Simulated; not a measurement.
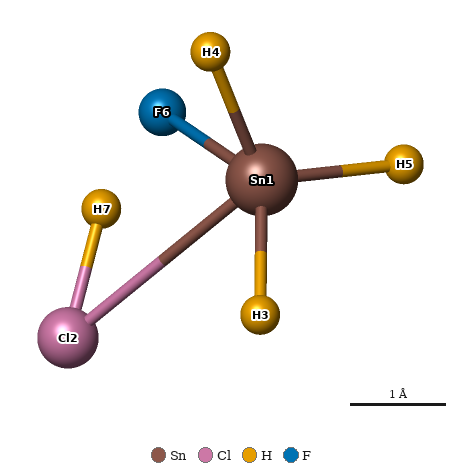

Fig. 1: The input geometry (ball-and-stick view, seen at a tilt; atoms are numbered from 1 in the order of the input). Sticks mark near contacts.

## Molecular dynamics, with input and output: SnH4ClF (part 1 of 3)

SnH4ClF, computed with RKS B3LYP-D4/def2-SVP.

It belongs to a series of runs on one base structure; here: dynamics from the highest image of the converged band. Figures and captions count atoms from 1; the log counts them from 0 in places.

Input file:
```yaml
crystal:
  periodic: [false, false, false]
  atoms:
    - { symbol: Sn, position_ang: [-0.228786, 0.0, -0.220594] }
    - { symbol: Cl, position_ang: [-0.025896, 0.0, 2.6943] }
    - { symbol: H, position_ang: [1.459458, 0.0, 0.067752] }
    - { symbol: H, position_ang: [-0.716825, 1.459233, -0.970475] }
    - { symbol: H, position_ang: [-0.716825, -1.459233, -0.970475] }
    - { symbol: F, position_ang: [-1.999019, 0.0, 0.981536] }
    - { symbol: H, position_ang: [-1.345108, 0.0, 1.991557] }
basis:
  gaussian: { orbitals: def2-SVP }
hamiltonian:
  xc: b3lyp
  dispersion: d4
md:
  timestep: 0.5
  n_steps: 200
  ensemble: nve
  temperature: 100.0
  initial_velocities: maxwell_boltzmann
  seed: 10020
```

Launch command:
```bash
dft run input.yaml --threads 1 --pin off --max-ram 2048MiB --backend cpu --events-out ev --progress --plain --runs-dir out
```

Output:
```
Engine: dft, x86_64-unknown-linux-gnu
Functional definition: B3LYP
  parameter a0 = 0.2
  parameter ax = 0.72
  parameter ac = 0.81
  exchange = (1 - a0 - ax)*slater_x + ax*b88_x + a0*exact_x
  correlation = (1 - ac)*vwn_rpa_c + ac*lyp_c
902 factors; integrals over basis functions are off by at most 3.7e-4 eV
mean field evaluation 1: about -21130.3416 eV, gradient 3.2e1 eV
mean field evaluation 2: about -21127.2773 eV, gradient 5.6e1 eV
mean field evaluation 4: about -21132.1165 eV, gradient 1.6e0 eV
mean field evaluation 8: about -21132.1429 eV, gradient 3.5e-2 eV
mean field evaluation 16: about -21132.1429 eV, gradient 7.8e-5 eV
mean field -21132.14287027 eV, -776.5919266016 hartree, gradient 7.8e-5 eV, S^2 0.000000; 0 other end points of the search recorded, 0 dependent functions left out
the calculation of the forces begins
reference -21132.14311468 eV, -776.5919355835 hartree; 26, 26 occupied and 52, 52 virtual orbitals, 902 factors
md step     0: t =     0.00 fs  T =   100.0 K  F+E_penalty+E_count = -21132.35104737 eV  E_kin = 0.064630 eV  conserved = -21132.28641737 eV  (26 SCF iters)
these checks for a lower state are left out or cut short: starts, cluster_reference, orbital_swaps, neighbouring_geometries, increment
902 factors; integrals over basis functions are off by at most 3.7e-4 eV
mean field -21132.14189164 eV, -776.5918906374 hartree, gradient 1.9e-5 eV, S^2 0.000000; 0 other end points of the search recorded, 0 dependent functions left out
the calculation of the forces begins
reference -21132.14213593 eV, -776.5918996151 hartree; 26, 26 occupied and 52, 52 virtual orbitals, 902 factors
md step     1: t =     0.50 fs  T =    98.6 K  F+E_penalty+E_count = -21132.35016382 eV  E_kin = 0.063750 eV  conserved = -21132.28641394 eV  (29 SCF iters)
[... from here on the SCF iterations and repeated set-up lines of each step are left out, up to the last step ...]
md step     2: t =     1.00 fs  T =    94.6 K  F+E_penalty+E_count = -21132.34752234 eV  E_kin = 0.061125 eV  conserved = -21132.28639735 eV  (29 SCF iters)
md step     3: t =     1.50 fs  T =    88.2 K  F+E_penalty+E_count = -21132.34339594 eV  E_kin = 0.057026 eV  conserved = -21132.28636971 eV  (29 SCF iters)
md step     4: t =     2.00 fs  T =    80.3 K  F+E_penalty+E_count = -21132.33823387 eV  E_kin = 0.051899 eV  conserved = -21132.28633442 eV  (29 SCF iters)
md step     5: t =     2.50 fs  T =    71.7 K  F+E_penalty+E_count = -21132.33260619 eV  E_kin = 0.046310 eV  conserved = -21132.28629571 eV  (29 SCF iters)
md step     6: t =     3.00 fs  T =    63.2 K  F+E_penalty+E_count = -21132.32713058 eV  E_kin = 0.040871 eV  conserved = -21132.28625974 eV  (29 SCF iters)
md step     7: t =     3.50 fs  T =    55.9 K  F+E_penalty+E_count = -21132.32238515 eV  E_kin = 0.036154 eV  conserved = -21132.28623122 eV  (24 SCF iters)
md step     8: t =     4.00 fs  T =    50.5 K  F+E_penalty+E_count = -21132.31882919 eV  E_kin = 0.032615 eV  conserved = -21132.28621417 eV  (24 SCF iters)
md step     9: t =     4.50 fs  T =    47.2 K  F+E_penalty+E_count = -21132.31673966 eV  E_kin = 0.030529 eV  conserved = -21132.28621076 eV  (24 SCF iters)
md step    10: t =     5.00 fs  T =    46.4 K  F+E_penalty+E_count = -21132.31617693 eV  E_kin = 0.029956 eV  conserved = -21132.28622092 eV  (24 SCF iters)
md step    11: t =     5.50 fs  T =    47.6 K  F+E_penalty+E_count = -21132.31698530 eV  E_kin = 0.030743 eV  conserved = -21132.28624245 eV  (24 SCF iters)
md step    12: t =     6.00 fs  T =    50.4 K  F+E_penalty+E_count = -21132.31882716 eV  E_kin = 0.032556 eV  conserved = -21132.28627118 eV  (23 SCF iters)
md step    13: t =     6.50 fs  T =    54.1 K  F+E_penalty+E_count = -21132.32124490 eV  E_kin = 0.034942 eV  conserved = -21132.28630287 eV  (23 SCF iters)
md step    14: t =     7.00 fs  T =    57.9 K  F+E_penalty+E_count = -21132.32373462 eV  E_kin = 0.037402 eV  conserved = -21132.28633241 eV  (29 SCF iters)
md step    15: t =     7.50 fs  T =    61.1 K  F+E_penalty+E_count = -21132.32582389 eV  E_kin = 0.039468 eV  conserved = -21132.28635567 eV  (29 SCF iters)
md step    16: t =     8.00 fs  T =    63.1 K  F+E_penalty+E_count = -21132.32713757 eV  E_kin = 0.040768 eV  conserved = -21132.28636973 eV  (29 SCF iters)
md step    17: t =     8.50 fs  T =    63.5 K  F+E_penalty+E_count = -21132.32744509 eV  E_kin = 0.041072 eV  conserved = -21132.28637314 eV  (29 SCF iters)
md step    18: t =     9.00 fs  T =    62.4 K  F+E_penalty+E_count = -21132.32668483 eV  E_kin = 0.040319 eV  conserved = -21132.28636591 eV  (29 SCF iters)
md step    19: t =     9.50 fs  T =    59.7 K  F+E_penalty+E_count = -21132.32496491 eV  E_kin = 0.038616 eV  conserved = -21132.28634931 eV  (24 SCF iters)
md step    20: t =    10.00 fs  T =    56.0 K  F+E_penalty+E_count = -21132.32254326 eV  E_kin = 0.036218 eV  conserved = -21132.28632572 eV  (29 SCF iters)
md step    21: t =    10.50 fs  T =    51.8 K  F+E_penalty+E_count = -21132.31979021 eV  E_kin = 0.033492 eV  conserved = -21132.28629823 eV  (23 SCF iters)
md step    22: t =    11.00 fs  T =    47.8 K  F+E_penalty+E_count = -21132.31713912 eV  E_kin = 0.030869 eV  conserved = -21132.28627034 eV  (23 SCF iters)
md step    23: t =    11.50 fs  T =    44.5 K  F+E_penalty+E_count = -21132.31503021 eV  E_kin = 0.028785 eV  conserved = -21132.28624561 eV  (23 SCF iters)
md step    24: t =    12.00 fs  T =    42.7 K  F+E_penalty+E_count = -21132.31385361 eV  E_kin = 0.027626 eV  conserved = -21132.28622727 eV  (23 SCF iters)
md step    25: t =    12.50 fs  T =    42.8 K  F+E_penalty+E_count = -21132.31389788 eV  E_kin = 0.027680 eV  conserved = -21132.28621782 eV  (23 SCF iters)
md step    26: t =    13.00 fs  T =    45.0 K  F+E_penalty+E_count = -21132.31531005 eV  E_kin = 0.029091 eV  conserved = -21132.28621873 eV  (23 SCF iters)
md step    27: t =    13.50 fs  T =    49.3 K  F+E_penalty+E_count = -21132.31807208 eV  E_kin = 0.031842 eV  conserved = -21132.28623025 eV  (23 SCF iters)
md step    28: t =    14.00 fs  T =    55.3 K  F+E_penalty+E_count = -21132.32199737 eV  E_kin = 0.035746 eV  conserved = -21132.28625130 eV  (23 SCF iters)
md step    29: t =    14.50 fs  T =    62.6 K  F+E_penalty+E_count = -21132.32674804 eV  E_kin = 0.040468 eV  conserved = -21132.28627959 eV  (23 SCF iters)
md step    30: t =    15.00 fs  T =    70.5 K  F+E_penalty+E_count = -21132.33187153 eV  E_kin = 0.045560 eV  conserved = -21132.28631192 eV  (23 SCF iters)
md step    31: t =    15.50 fs  T =    78.1 K  F+E_penalty+E_count = -21132.33685214 eV  E_kin = 0.050508 eV  conserved = -21132.28634447 eV  (29 SCF iters)
md step    32: t =    16.00 fs  T =    84.8 K  F+E_penalty+E_count = -21132.34117251 eV  E_kin = 0.054799 eV  conserved = -21132.28637377 eV  (29 SCF iters)
md step    33: t =    16.50 fs  T =    89.7 K  F+E_penalty+E_count = -21132.34437484 eV  E_kin = 0.057980 eV  conserved = -21132.28639509 eV  (29 SCF iters)
md step    34: t =    17.00 fs  T =    92.4 K  F+E_penalty+E_count = -21132.34612251 eV  E_kin = 0.059716 eV  conserved = -21132.28640611 eV  (29 SCF iters)
md step    35: t =    17.50 fs  T =    92.6 K  F+E_penalty+E_count = -21132.34624420 eV  E_kin = 0.059839 eV  conserved = -21132.28640502 eV  (29 SCF iters)
md step    36: t =    18.00 fs  T =    90.3 K  F+E_penalty+E_count = -21132.34476262 eV  E_kin = 0.058371 eV  conserved = -21132.28639129 eV  (29 SCF iters)
md step    37: t =    18.50 fs  T =    85.9 K  F+E_penalty+E_count = -21132.34190026 eV  E_kin = 0.055534 eV  conserved = -21132.28636624 eV  (29 SCF iters)
md step    38: t =    19.00 fs  T =    80.0 K  F+E_penalty+E_count = -21132.33805850 eV  E_kin = 0.051726 eV  conserved = -21132.28633270 eV  (25 SCF iters)
md step    39: t =    19.50 fs  T =    73.5 K  F+E_penalty+E_count = -21132.33377186 eV  E_kin = 0.047477 eV  conserved = -21132.28629491 eV  (23 SCF iters)
md step    40: t =    20.00 fs  T =    67.1 K  F+E_penalty+E_count = -21132.32964063 eV  E_kin = 0.043383 eV  conserved = -21132.28625790 eV  (23 SCF iters)
md step    41: t =    20.50 fs  T =    61.9 K  F+E_penalty+E_count = -21132.32625101 eV  E_kin = 0.040024 eV  conserved = -21132.28622690 eV  (23 SCF iters)
md step    42: t =    21.00 fs  T =    58.6 K  F+E_penalty+E_count = -21132.32409357 eV  E_kin = 0.037887 eV  conserved = -21132.28620629 eV  (23 SCF iters)
md step    43: t =    21.50 fs  T =    57.7 K  F+E_penalty+E_count = -21132.32349435 eV  E_kin = 0.037295 eV  conserved = -21132.28619892 eV  (22 SCF iters)
md step    44: t =    22.00 fs  T =    59.4 K  F+E_penalty+E_count = -21132.32457001 eV  E_kin = 0.038364 eV  conserved = -21132.28620564 eV  (22 SCF iters)
md step    45: t =    22.50 fs  T =    63.4 K  F+E_penalty+E_count = -21132.32721532 eV  E_kin = 0.040990 eV  conserved = -21132.28622498 eV  (23 SCF iters)
md step    46: t =    23.00 fs  T =    69.4 K  F+E_penalty+E_count = -21132.33112545 eV  E_kin = 0.044872 eV  conserved = -21132.28625359 eV  (23 SCF iters)
md step    47: t =    23.50 fs  T =    76.7 K  F+E_penalty+E_count = -21132.33584828 eV  E_kin = 0.049561 eV  conserved = -21132.28628691 eV  (23 SCF iters)
md step    48: t =    24.00 fs  T =    84.4 K  F+E_penalty+E_count = -21132.34085688 eV  E_kin = 0.054537 eV  conserved = -21132.28631972 eV  (29 SCF iters)
md step    49: t =    24.50 fs  T =    91.7 K  F+E_penalty+E_count = -21132.34562998 eV  E_kin = 0.059283 eV  conserved = -21132.28634729 eV  (29 SCF iters)
md step    50: t =    25.00 fs  T =    98.0 K  F+E_penalty+E_count = -21132.34972707 eV  E_kin = 0.063361 eV  conserved = -21132.28636604 eV  (29 SCF iters)
md step    51: t =    25.50 fs  T =   102.9 K  F+E_penalty+E_count = -21132.35284705 eV  E_kin = 0.066473 eV  conserved = -21132.28637390 eV  (29 SCF iters)
md step    52: t =    26.00 fs  T =   106.0 K  F+E_penalty+E_count = -21132.35486368 eV  E_kin = 0.068494 eV  conserved = -21132.28636996 eV  (29 SCF iters)
md step    53: t =    26.50 fs  T =   107.5 K  F+E_penalty+E_count = -21132.35583601 eV  E_kin = 0.069481 eV  conserved = -21132.28635540 eV  (29 SCF iters)
md step    54: t =    27.00 fs  T =   107.8 K  F+E_penalty+E_count = -21132.35599128 eV  E_kin = 0.069659 eV  conserved = -21132.28633244 eV  (29 SCF iters)
md step    55: t =    27.50 fs  T =   107.4 K  F+E_penalty+E_count = -21132.35568768 eV  E_kin = 0.069382 eV  conserved = -21132.28630553 eV  (29 SCF iters)
md step    56: t =    28.00 fs  T =   106.9 K  F+E_penalty+E_count = -21132.35535582 eV  E_kin = 0.069077 eV  conserved = -21132.28627851 eV  (29 SCF iters)
md step    57: t =    28.50 fs  T =   107.0 K  F+E_penalty+E_count = -21132.35543386 eV  E_kin = 0.069178 eV  conserved = -21132.28625581 eV  (29 SCF iters)
md step    58: t =    29.00 fs  T =   108.4 K  F+E_penalty+E_count = -21132.35629804 eV  E_kin = 0.070057 eV  conserved = -21132.28624136 eV  (25 SCF iters)
md step    59: t =    29.50 fs  T =   111.3 K  F+E_penalty+E_count = -21132.35820107 eV  E_kin = 0.071963 eV  conserved = -21132.28623836 eV  (29 SCF iters)
md step    60: t =    30.00 fs  T =   116.0 K  F+E_penalty+E_count = -21132.36122581 eV  E_kin = 0.074978 eV  conserved = -21132.28624810 eV  (29 SCF iters)
md step    61: t =    30.50 fs  T =   122.2 K  F+E_penalty+E_count = -21132.36526539 eV  E_kin = 0.078996 eV  conserved = -21132.28626978 eV  (29 SCF iters)
md step    62: t =    31.00 fs  T =   129.6 K  F+E_penalty+E_count = -21132.37003640 eV  E_kin = 0.083736 eV  conserved = -21132.28630016 eV  (29 SCF iters)
md step    63: t =    31.50 fs  T =   137.4 K  F+E_penalty+E_count = -21132.37512933 eV  E_kin = 0.088796 eV  conserved = -21132.28633358 eV  (29 SCF iters)
md step    64: t =    32.00 fs  T =   145.0 K  F+E_penalty+E_count = -21132.38009405 eV  E_kin = 0.093731 eV  conserved = -21132.28636289 eV  (29 SCF iters)
md step    65: t =    32.50 fs  T =   151.9 K  F+E_penalty+E_count = -21132.38454677 eV  E_kin = 0.098166 eV  conserved = -21132.28638077 eV  (29 SCF iters)
md step    66: t =    33.00 fs  T =   157.7 K  F+E_penalty+E_count = -21132.38827431 eV  E_kin = 0.101891 eV  conserved = -21132.28638291 eV  (29 SCF iters)
md step    67: t =    33.50 fs  T =   162.4 K  F+E_penalty+E_count = -21132.39129748 eV  E_kin = 0.104928 eV  conserved = -21132.28636943 eV  (29 SCF iters)
md step    68: t =    34.00 fs  T =   166.4 K  F+E_penalty+E_count = -21132.39386280 eV  E_kin = 0.107516 eV  conserved = -21132.28634644 eV  (29 SCF iters)
md step    69: t =    34.50 fs  T =   170.2 K  F+E_penalty+E_count = -21132.39634722 eV  E_kin = 0.110023 eV  conserved = -21132.28632403 eV  (29 SCF iters)
md step    70: t =    35.00 fs  T =   174.5 K  F+E_penalty+E_count = -21132.39910394 eV  E_kin = 0.112791 eV  conserved = -21132.28631263 eV  (29 SCF iters)
md step    71: t =    35.50 fs  T =   179.5 K  F+E_penalty+E_count = -21132.40231107 eV  E_kin = 0.115994 eV  conserved = -21132.28631740 eV  (29 SCF iters)
md step    72: t =    36.00 fs  T =   185.0 K  F+E_penalty+E_count = -21132.40589775 eV  E_kin = 0.119562 eV  conserved = -21132.28633572 eV  (29 SCF iters)
md step    73: t =    36.50 fs  T =   190.7 K  F+E_penalty+E_count = -21132.40958550 eV  E_kin = 0.123227 eV  conserved = -21132.28635862 eV  (29 SCF iters)
md step    74: t =    37.00 fs  T =   196.0 K  F+E_penalty+E_count = -21132.41302297 eV  E_kin = 0.126647 eV  conserved = -21132.28637553 eV  (29 SCF iters)
md step    75: t =    37.50 fs  T =   200.5 K  F+E_penalty+E_count = -21132.41594579 eV  E_kin = 0.129567 eV  conserved = -21132.28637912 eV  (29 SCF iters)
md step    76: t =    38.00 fs  T =   204.1 K  F+E_penalty+E_count = -21132.41828895 eV  E_kin = 0.131921 eV  conserved = -21132.28636794 eV  (25 SCF iters)
md step    77: t =    38.50 fs  T =   207.1 K  F+E_penalty+E_count = -21132.42021298 eV  E_kin = 0.133867 eV  conserved = -21132.28634570 eV  (23 SCF iters)
md step    78: t =    39.00 fs  T =   210.0 K  F+E_penalty+E_count = -21132.42205097 eV  E_kin = 0.135732 eV  conserved = -21132.28631889 eV  (23 SCF iters)
md step    79: t =    39.50 fs  T =   213.4 K  F+E_penalty+E_count = -21132.42421201 eV  E_kin = 0.137918 eV  conserved = -21132.28629393 eV  (23 SCF iters)
md step    80: t =    40.00 fs  T =   217.9 K  F+E_penalty+E_count = -21132.42708264 eV  E_kin = 0.140807 eV  conserved = -21132.28627538 eV  (23 SCF iters)
md step    81: t =    40.50 fs  T =   223.9 K  F+E_penalty+E_count = -21132.43095414 eV  E_kin = 0.144689 eV  conserved = -21132.28626539 eV  (23 SCF iters)
md step    82: t =    41.00 fs  T =   231.7 K  F+E_penalty+E_count = -21132.43598557 eV  E_kin = 0.149721 eV  conserved = -21132.28626424 eV  (23 SCF iters)
md step    83: t =    41.50 fs  T =   241.3 K  F+E_penalty+E_count = -21132.44219625 eV  E_kin = 0.155925 eV  conserved = -21132.28627125 eV  (29 SCF iters)
md step    84: t =    42.00 fs  T =   252.5 K  F+E_penalty+E_count = -21132.44947397 eV  E_kin = 0.163188 eV  conserved = -21132.28628581 eV  (29 SCF iters)
md step    85: t =    42.50 fs  T =   265.0 K  F+E_penalty+E_count = -21132.45758398 eV  E_kin = 0.171276 eV  conserved = -21132.28630808 eV  (29 SCF iters)
md step    86: t =    43.00 fs  T =   278.2 K  F+E_penalty+E_count = -21132.46616999 eV  E_kin = 0.179831 eV  conserved = -21132.28633887 eV  (29 SCF iters)
md step    87: t =    43.50 fs  T =   291.5 K  F+E_penalty+E_count = -21132.47474878 eV  E_kin = 0.188370 eV  conserved = -21132.28637861 eV  (29 SCF iters)
md step    88: t =    44.00 fs  T =   303.7 K  F+E_penalty+E_count = -21132.48271354 eV  E_kin = 0.196288 eV  conserved = -21132.28642549 eV  (29 SCF iters)
md step    89: t =    44.50 fs  T =   313.9 K  F+E_penalty+E_count = -21132.48937447 eV  E_kin = 0.202902 eV  conserved = -21132.28647291 eV  (28 SCF iters)
md step    90: t =    45.00 fs  T =   321.2 K  F+E_penalty+E_count = -21132.49407256 eV  E_kin = 0.207565 eV  conserved = -21132.28650739 eV  (28 SCF iters)
md step    91: t =    45.50 fs  T =   324.7 K  F+E_penalty+E_count = -21132.49639112 eV  E_kin = 0.209881 eV  conserved = -21132.28651013 eV  (28 SCF iters)
md step    92: t =    46.00 fs  T =   324.9 K  F+E_penalty+E_count = -21132.49644103 eV  E_kin = 0.209978 eV  conserved = -21132.28646277 eV  (28 SCF iters)
md step    93: t =    46.50 fs  T =   323.0 K  F+E_penalty+E_count = -21132.49511631 eV  E_kin = 0.208756 eV  conserved = -21132.28636034 eV  (28 SCF iters)
md step    94: t =    47.00 fs  T =   321.7 K  F+E_penalty+E_count = -21132.49413068 eV  E_kin = 0.207906 eV  conserved = -21132.28622457 eV  (29 SCF iters)
md step    95: t =    47.50 fs  T =   324.2 K  F+E_penalty+E_count = -21132.49565322 eV  E_kin = 0.209548 eV  conserved = -21132.28610520 eV  (24 SCF iters)
```

Timing: the B3LYP-D4/def2-SVP dynamics run behind this (7 atoms in its input) took 5.6 min (wall time) on one thread of AMD EPYC 9R45 (Zen 5), with a peak memory of 0.17 GiB. The host was shared, and the program was a development build.
